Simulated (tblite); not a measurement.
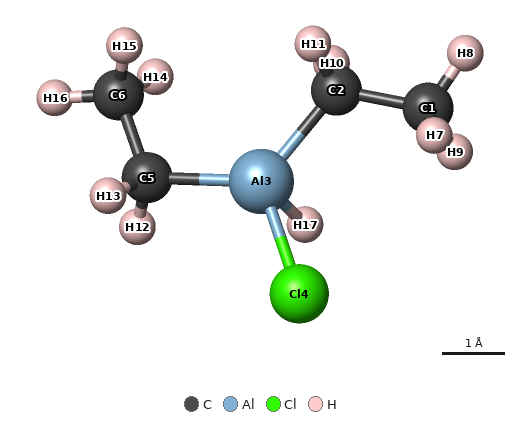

Figure 1. The input geometry (ball-and-stick view, seen at a tilt; atoms are numbered from 1 in the order of the input). Sticks mark near contacts. Bond lengths as drawn: Al–C 1.94 to 1.97 Å, Al–Cl 2.12 Å, Al–H 1.60 Å, C–C 1.55 to 1.56 Å and C–H 1.09 to 1.11 Å.

**Geometry relaxation, with input and output: C$_{4}$H$_{11}$AlCl (charge −1)**

System: C$_{4}$H$_{11}$AlCl, charge −1, SMILES C[CH2][AlH-]([Cl])[CH2]C.
Method: GFN2-xTB geometry optimisation, gas phase (tblite 0.8.0).

**The input**
```
{"job": {"kind": "relax", "xc": "GFN2-xTB", "basis": "xTB"}, "charge": -1, "multiplicity": 1}
C      2.670000    -0.580900     0.705700
C      1.356400    -0.362400    -0.109800
Al    -0.125200     0.496100     0.799200
Cl     0.198500     1.448300     2.668900
C     -1.953400     0.639300     0.076700
C     -2.181200    -0.010600    -1.309800
H      3.053900     0.382200     1.083900
H      3.457500    -1.033700     0.108500
H      2.501500    -1.228900     1.586100
H      0.984000    -1.339900    -0.472300
H      1.562700     0.219100    -1.007000
H     -2.660500     0.224400     0.814100
H     -2.212000     1.722400     0.042500
H     -1.961000    -1.094100    -1.289800
H     -1.519300     0.437000    -2.073400
H     -3.211800     0.118300    -1.637900
H     -0.282000    -0.728100     1.813200
```

The first line tells a small driver script what to run in tblite; the rest is the geometry in Å.

Machine: 1 CPU thread, shared host.

Command:
```bash
OMP_NUM_THREADS=1 python <driver script> task.json out
```

**What the program printed**
```
step      E/eV     max force
  0    -544.90456    3.074
  1    -545.14237    2.337
  2    -545.59694    1.595
  3    -545.76445    1.507
  4    -545.93159    0.911
  5    -545.97203    0.520
  6    -545.99647    0.443
  7    -546.01018    0.442
  8    -546.02457    0.379
  9    -546.03588    0.369
 10    -546.04603    0.282
 11    -546.05574    0.254
 12    -546.06327    0.189
 13    -546.06824    0.164
 14    -546.07251    0.147
 15    -546.07698    0.211
 16    -546.08208    0.258
 17    -546.08687    0.243
 18    -546.09043    0.154
 19    -546.09302    0.098
 20    -546.09493    0.100
 21    -546.09624    0.107
 22    -546.09723    0.071
 23    -546.09804    0.076
 24    -546.09878    0.079
 25    -546.09948    0.075
 26    -546.10023    0.063
 27    -546.10104    0.076
 28    -546.10172    0.065
 29    -546.10211    0.043
 30    -546.10235    0.038
 31    -546.10257    0.048
 32    -546.10285    0.052
 33    -546.10312    0.041
 34    -546.10334    0.043
 35    -546.10356    0.043
 36    -546.10383    0.055
 37    -546.10416    0.053
 38    -546.10449    0.041
 39    -546.10476    0.039
 40    -546.10502    0.039
 41    -546.10532    0.047
 42    -546.10568    0.051
 43    -546.10609    0.054
 44    -546.10654    0.054
 45    -546.10707    0.074
 46    -546.10761    0.060
 47    -546.10799    0.044
 48    -546.10826    0.039
 49    -546.10851    0.054
 50    -546.10881    0.064
 51    -546.10916    0.047
 52    -546.10954    0.048
 53    -546.10994    0.042
 54    -546.11043    0.064
 55    -546.11105    0.070
 56    -546.11175    0.060
 57    -546.11236    0.064
 58    -546.11284    0.050
 59    -546.11321    0.061
 60    -546.11332    0.068
 61    -546.11367    0.035
 62    -546.11379    0.026
 63    -546.11392    0.023
 64    -546.11402    0.028
 65    -546.11418    0.026
 66    -546.11430    0.028
 67    -546.11439    0.023
 68    -546.11445    0.021
 69    -546.11453    0.024
 70    -546.11466    0.033
 71    -546.11486    0.048
 72    -546.11514    0.061
 73    -546.11545    0.054
 74    -546.11575    0.042
 75    -546.11603    0.045
 76    -546.11625    0.035
 77    -546.11642    0.033
 78    -546.11655    0.030
 79    -546.11670    0.033
 80    -546.11705    0.042
 81    -546.11746    0.052
 82    -546.11800    0.056
 83    -546.11849    0.044
 84    -546.11890    0.041
 85    -546.11927    0.042
 86    -546.11957    0.046
 87    -546.11970    0.043
 88    -546.11984    0.026
 89    -546.11992    0.018
 90    -546.12001    0.018
 91    -546.12008    0.021
 92    -546.12018    0.024
 93    -546.12028    0.021
 94    -546.12036    0.019
 95    -546.12041    0.016
 96    -546.12045    0.017
 97    -546.12050    0.021
 98    -546.12059    0.027
 99    -546.12071    0.029
100    -546.12082    0.021
101    -546.12091    0.023
102    -546.12101    0.025
103    -546.12116    0.030
104    -546.12141    0.043
105    -546.12170    0.041
106    -546.12195    0.034
107    -546.12214    0.034
108    -546.12233    0.029
109    -546.12255    0.046
110    -546.12280    0.045
111    -546.12300    0.049
112    -546.12319    0.033
113    -546.12332    0.027
114    -546.12342    0.015
115    -546.12350    0.013
116    -546.12354    0.010
117    -546.12357    0.010
```

**Trajectory as extended XYZ (Å, eV, eV/Å), 6 of the 118 frames kept, from step=0 to step=117**
```
17
Properties=species:S:1:pos:R:3:forces:R:3 step=0 energy=-544.90456
C     2.6700   -0.5809    0.7057   -0.5620   0.3220   0.0740
C     1.3564   -0.3624   -0.1098    1.3340  -0.1800  -0.3350
Al   -0.1252    0.4961    0.7992   -0.3790  -1.0950   2.8470
Cl    0.1985    1.4483    2.6689    0.2380   1.2980  -0.2930
C    -1.9534    0.6393    0.0767   -0.3430   0.6000  -0.8880
C    -2.1812   -0.0106   -1.3098    0.2350   0.0500   0.1700
H     3.0539    0.3822    1.0839   -0.2250  -0.3240  -0.1440
H     3.4575   -1.0337    0.1085    0.1460  -0.1570  -0.1910
H     2.5015   -1.2289    1.5861   -0.1630   0.3680  -0.4980
H     0.9840   -1.3399   -0.4723    0.1710   0.2610   0.1210
H     1.5627    0.2191   -1.0070    0.7140  -0.0380  -0.6990
H    -2.6605    0.2244    0.8141    0.2200  -0.0660  -0.1850
H    -2.2120    1.7224    0.0425   -0.3350  -0.1800  -0.3350
H    -1.9610   -1.0941   -1.2898   -0.0760   0.5490   0.1540
H    -1.5193    0.4370   -2.0734   -0.2510  -0.1370   0.3620
H    -3.2118    0.1183   -1.6379   -0.1850  -0.0370  -0.1620
H    -0.2820   -0.7281    1.8132   -0.5410  -1.2330   0.0010
17
Properties=species:S:1:pos:R:3:forces:R:3 step=23 energy=-546.09804
C     2.6629   -0.5527    0.6777   -0.0060  -0.0130  -0.0200
C     1.3772   -0.3252   -0.1279    0.0450  -0.0210  -0.0080
Al   -0.2040    0.1796    1.0786   -0.0030  -0.0090  -0.0090
Cl    0.2593    1.7398    2.4062    0.0180  -0.0310   0.0120
C    -1.9316    0.6597    0.0920   -0.0360   0.0020  -0.0370
C    -2.1591    0.0112   -1.2766   -0.0130  -0.0070  -0.0070
H     3.0683    0.3965    1.0342   -0.0430  -0.0530  -0.0080
H     3.4454   -1.0599    0.0969   -0.0180   0.0270   0.0180
H     2.4405   -1.1687    1.5520    0.0260   0.0410  -0.0250
H     1.1023   -1.2959   -0.5774    0.0030   0.0240  -0.0050
H     1.6212    0.3135   -0.9922    0.0050   0.0170   0.0180
H    -2.7216    0.2823    0.7687   -0.0100   0.0160  -0.0140
H    -2.1510    1.7365    0.0008   -0.0160   0.0090  -0.0280
H    -1.9316   -1.0539   -1.2265    0.0090   0.0210  -0.0100
H    -1.5040    0.4581   -2.0253    0.0090  -0.0390   0.0300
H    -3.1930    0.1159   -1.6324    0.0140   0.0220   0.0190
H    -0.5032   -1.1283    1.9500    0.0150  -0.0050   0.0740
17
Properties=species:S:1:pos:R:3:forces:R:3 step=47 energy=-546.10799
C     2.6384   -0.5464    0.6586    0.0080  -0.0120   0.0120
C     1.3468   -0.3188   -0.1316   -0.0160   0.0020   0.0100
Al   -0.2156    0.1529    1.1153   -0.0210  -0.0050  -0.0340
Cl    0.3370    1.7059    2.4155   -0.0250   0.0160   0.0120
C    -1.9263    0.6490    0.0924    0.0010   0.0000  -0.0110
C    -2.1375   -0.0190   -1.2705   -0.0080  -0.0040   0.0050
H     3.0029    0.3968    1.0647    0.0130   0.0050   0.0100
H     3.4407   -0.9940    0.0596    0.0160   0.0110  -0.0390
H     2.4412   -1.2103    1.5006    0.0030  -0.0180   0.0290
H     1.1028   -1.2627   -0.6460    0.0000  -0.0130  -0.0190
H     1.5650    0.3897   -0.9469    0.0120   0.0000  -0.0150
H    -2.7621    0.3331    0.7437    0.0020   0.0070   0.0020
H    -2.0874    1.7326   -0.0401   -0.0030   0.0000  -0.0050
H    -2.0035   -1.0978   -1.1938    0.0050   0.0020   0.0420
H    -1.4118    0.3481   -1.9963    0.0000   0.0060   0.0270
H    -3.1417    0.1655   -1.6731    0.0050   0.0080  -0.0240
H    -0.5107   -1.1160    2.0467    0.0080  -0.0070  -0.0030
17
Properties=species:S:1:pos:R:3:forces:R:3 step=70 energy=-546.11466
C     2.6372   -0.5489    0.6312   -0.0060  -0.0060   0.0020
C     1.3296   -0.3016   -0.1294   -0.0070   0.0110  -0.0020
Al   -0.2356    0.1522    1.1298    0.0250  -0.0080   0.0080
Cl    0.2921    1.7071    2.4416   -0.0040  -0.0090   0.0010
C    -1.9324    0.6698    0.0990   -0.0160   0.0090  -0.0170
C    -2.1119   -0.0539   -1.2376   -0.0040  -0.0220  -0.0240
H     2.9653    0.3644    1.1289   -0.0020  -0.0060  -0.0160
H     3.4529   -0.8961   -0.0165   -0.0150   0.0040  -0.0010
H     2.4769   -1.3010    1.4045    0.0110  -0.0040   0.0000
H     1.0871   -1.2267   -0.6804    0.0090   0.0190   0.0150
H     1.5334    0.4398   -0.9211    0.0070  -0.0010   0.0140
H    -2.8043    0.4168    0.7289    0.0080   0.0170   0.0060
H    -2.0430    1.7508   -0.0915    0.0060   0.0150   0.0090
H    -2.0955   -1.1325   -1.0835    0.0030  -0.0080  -0.0050
H    -1.2949    0.1925   -1.9158   -0.0140  -0.0030   0.0050
H    -3.0555    0.2030   -1.7367    0.0070  -0.0080   0.0080
H    -0.5233   -1.1271    2.0473   -0.0080  -0.0010  -0.0030
17
Properties=species:S:1:pos:R:3:forces:R:3 step=94 energy=-546.12036
C     2.6667   -0.5556    0.5971    0.0040   0.0020   0.0050
C     1.3271   -0.2429   -0.0783    0.0100  -0.0020   0.0040
Al   -0.2666    0.1458    1.1634   -0.0070   0.0000   0.0000
Cl    0.1952    1.6294    2.5757    0.0090  -0.0050   0.0000
C    -1.8948    0.7241    0.0529    0.0120  -0.0070   0.0060
C    -2.1143   -0.1245   -1.2021    0.0010  -0.0010  -0.0030
H     3.0226    0.3104    1.1556   -0.0070  -0.0070   0.0070
H     3.4463   -0.8387   -0.1227   -0.0050   0.0070   0.0090
H     2.5490   -1.3782    1.3032   -0.0010   0.0110   0.0030
H     1.0655   -1.1149   -0.7003   -0.0110  -0.0050  -0.0150
H     1.5037    0.5664   -0.8079    0.0070   0.0040  -0.0170
H    -2.7942    0.6145    0.6847   -0.0120   0.0080   0.0070
H    -1.9089    1.7837   -0.2534    0.0020   0.0100   0.0030
H    -2.1435   -1.1817   -0.9395   -0.0020   0.0010   0.0050
H    -1.2913    0.0163   -1.9018    0.0010  -0.0050  -0.0080
H    -3.0477    0.1223   -1.7239   -0.0040  -0.0070   0.0000
H    -0.6366   -1.1679    1.9961    0.0010  -0.0050  -0.0060
17
Properties=species:S:1:pos:R:3:forces:R:3 step=117 energy=-546.12357
C     2.6490   -0.5364    0.6093    0.0010  -0.0020   0.0000
C     1.3356   -0.2137   -0.1108    0.0030   0.0010  -0.0020
Al   -0.2684    0.1317    1.1303    0.0080   0.0010  -0.0040
Cl    0.2180    1.5112    2.6357    0.0020  -0.0010   0.0000
C    -1.8731    0.7769    0.0309    0.0000  -0.0030  -0.0020
C    -2.1304   -0.1595   -1.1527   -0.0030   0.0000  -0.0010
H     2.9712    0.3140    1.2106    0.0010   0.0020  -0.0020
H     3.4611   -0.7904   -0.0839    0.0080  -0.0030   0.0030
H     2.5070   -1.3801    1.2851    0.0040  -0.0010   0.0040
H     1.0952   -1.0751   -0.7567    0.0050   0.0040   0.0010
H     1.5362    0.6082   -0.8200    0.0010   0.0020   0.0020
H    -2.7773    0.7635    0.6650    0.0000  -0.0010   0.0040
H    -1.8295    1.8084   -0.3567   -0.0060   0.0010   0.0020
H    -2.1537   -1.1936   -0.8092   -0.0090   0.0010   0.0030
H    -1.3250   -0.0765   -1.8817    0.0000  -0.0020   0.0000
H    -3.0765    0.0504   -1.6670   -0.0050   0.0010  -0.0060
H    -0.6612   -1.2305    1.8705   -0.0090   0.0000  -0.0010
```

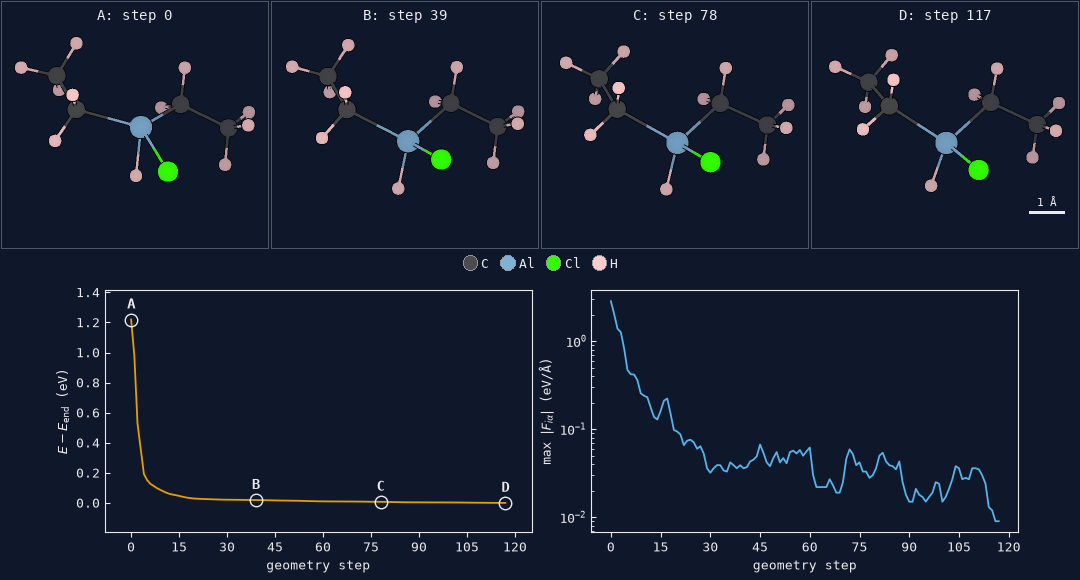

Figure 2. Frames of the relaxation (ball-and-stick view, seen at a tilt) above the curves, on which the letters mark them (steps are counted from 0).

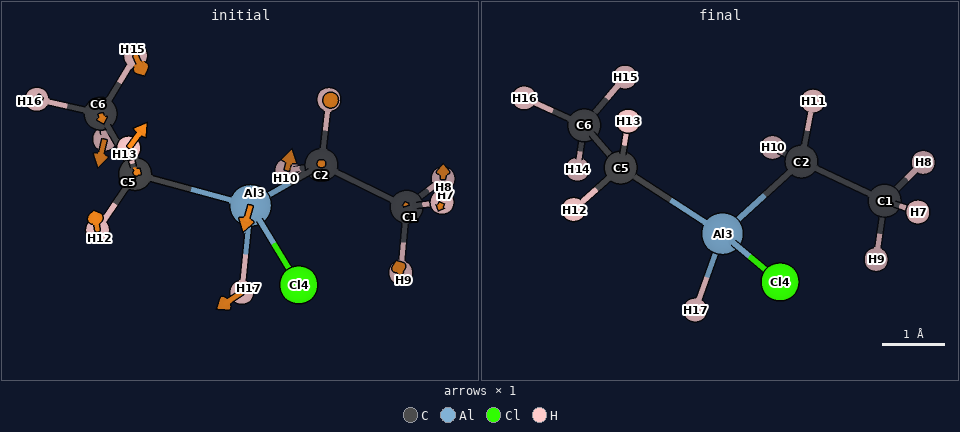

Figure 3. Before (left) and after (right) the relaxation, at one scale (ball-and-stick view, seen at a tilt). The orange arrows give the displacements, at true length. The atom that moves furthest after the best rigid fit is H17 (0.64 Å). By element the largest moves are H 0.64 Å, Al 0.52 Å, C 0.22 Å, Cl 0.06 Å. Among the contacts that change: C2–Al3 1.939 → 2.057 Å, Al3–C5 1.971 → 2.049 Å, C1–C2 1.562 → 1.532 Å, Al3–Cl4 2.123 → 2.099 Å. Among the angles that change: Cl4–Al3–H17 78.4° → 106.5°, C2–Al3–H17 91.9° → 109.1°, C2–Al3–C5 124.7° → 109.9°. Over 117 geometry steps the energy falls by 1.219 eV. The largest force component goes from 2.8 to 0.009 eV/Å. (Atoms are counted from 1 in the order of the input.)

**Results in brief**

```tsv
quantity	value
outcome	converged
total energy	−546.1236 eV
wall time	1.8 s
peak memory	0.4 GiB
```

Hardware: one thread of Arm Neoverse V1. The machine was shared with other jobs.
